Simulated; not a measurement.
**B: from a guess to a relaxed structure**

Aim: relax a trial structure of B and see where it ends.

Program: an electronic-structure code. Level of theory: DFT PBE, scalar-relativistic, plane waves, PAW. These are calculated values, not measurements.

### Step 1. The system as given

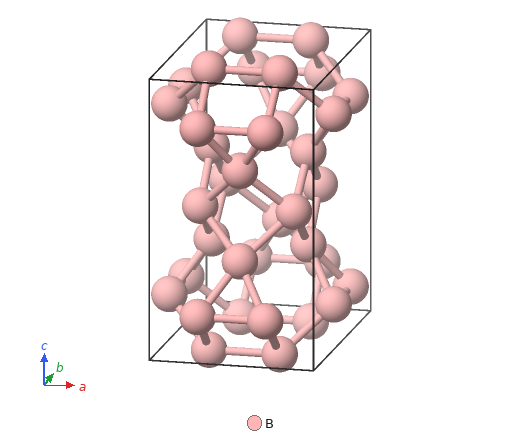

The starting structure, seen slightly off an axis (boron pink). The cell drawn here is the conventional one.

Structure file:

```xyz
12
Lattice="-2.0309 2.8688 3.4936 2.0309 -2.8688 3.4936 2.0309 2.8688 -3.4936" Properties=species:S:1:pos:R:3 pbc="T T T"
B    -0.8353    2.8688    2.3405
B     1.1956    0.0000    1.1531
B     0.8353    2.8688    2.3405
B     2.8662    0.0000    1.1531
B     2.9042    1.3027    0.0000
B     0.8733    1.5661    3.4936
B    -0.8733    1.5661    3.4936
B     1.1576    1.3027    0.0000
B     0.0000    2.0165    1.1253
B     2.0309    0.8523    2.3683
B     0.0000    3.7211    1.1253
B     2.0309   -0.8523    2.3683
```

Recipe of the guess: 5-connected net of one element (Immm, No. 71). Lengths come from tabulated atomic sizes and are only a guess.

### Step 2. Probe: one point on a coarse mesh

Input file input.yaml:

```yaml
crystal:
  lattice:
    - [-2.03092344, 2.86876544, 3.49360638]
    - [2.03092344, -2.86876544, 3.49360638]
    - [2.03092344, 2.86876544, -3.49360638]
  atoms:
    - { symbol: B, position: [0.83496973, 0.12932, 0.29435028] }
    - { symbol: B, position: [0.16503027, 0.45938055, 0.29435028] }
    - { symbol: B, position: [0.83496973, 0.54061945, 0.70564972] }
    - { symbol: B, position: [0.16503027, 0.87068, 0.70564972] }
    - { symbol: B, position: [0.22705046, 0.7149997, 0.94205016] }
    - { symbol: B, position: [0.77294954, 0.7149997, 0.48794925] }
    - { symbol: B, position: [0.77294954, 0.2850003, 0.05794984] }
    - { symbol: B, position: [0.22705046, 0.2850003, 0.51205075] }
    - { symbol: B, position: [0.5124953, 0.16104592, 0.35144938] }
    - { symbol: B, position: [0.4875047, 0.83895408, 0.64855062] }
    - { symbol: B, position: [0.80959654, 0.16104592, 0.64855062] }
    - { symbol: B, position: [0.19040346, 0.83895408, 0.35144938] }
basis:
  ecutwfc: 420
kpoints:
  mp_grid: { grid: [6, 6, 6] }
hamiltonian:
  xc: pbe
scf:
  occupations: { method: gaussian, width: 0.1 }
  lower_state_search: "off"
output:
  forces: true
  stress: true
  eigenvalues: true
```

On the command line:

```console
$ dft run input.yaml --threads 1 --pin off --max-ram 2560MiB --backend cpu --events-out ev --progress --plain --runs-dir out
```

Standard output (excerpt; [...] marks lines left out):

```text
[...]
SCF converged after 7 iterations
Free energy (F): -1856.087442 eV
[...]
E sigma→0 (E₀):  -1856.078514 eV
Entropy (-TS):   -0.017855 eV (-1.488 meV/atom)
Fermi energy:    10.655290 eV
[...]
--- Forces (eV/Å), atoms counted from 1 ---
  atom   1  B     -2.54938143     0.00000000    -0.32476309
  atom   2  B     -2.54938143     0.00000000     0.32476309
  atom   3  B      2.54938143     0.00000000    -0.32476309
  atom   4  B      2.54938143     0.00000000     0.32476309
  atom   5  B     -1.06643524     0.85718834     0.00000000
  atom   6  B     -1.06643524    -0.85718834    -0.00000000
  atom   7  B      1.06643524    -0.85718834     0.00000000
  atom   8  B      1.06643524     0.85718834     0.00000000
[...]
--- Stress (GPa, compression-positive) ---
       34.885163       0.000000       0.000000
        0.000000      20.461633       0.000000
        0.000000       0.000000      27.911894
  P = ⅓ Tr σ = 27.7529 GPa (277.529 kbar)
--- Band table (eV; the first three rows and the last of 46) ---
[...]
```

It took 6.1 s on 1 thread of Arm Neoverse V2, shared host; peak memory 0.36 GiB.

Read-out: pressure 27.8 GPa, largest force 3.04 eV/Å, gap on this mesh none (metal). A cheap, loose relaxation comes first.

[end of part 1 of 4]
